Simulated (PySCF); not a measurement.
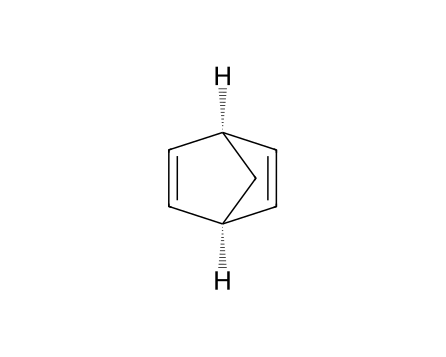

Simulated data, not a measurement (program: PySCF).

2D structure.

Q: Transcribe the drawing into SMILES.

A: C1=C[C@H]2C=C[C@@H]1C2

Q: What is the molecular formula?

A: C7H8.

Q: An optimisation with PBE0-D3(BJ)/def2-SVP gave a structure of which point group?

A: C2v.

Timing: the PBE0-D3(BJ)/def2-SVP geometry optimisation behind this (15 atoms in its input) took 41 s of wall time on one thread (processor not recorded).
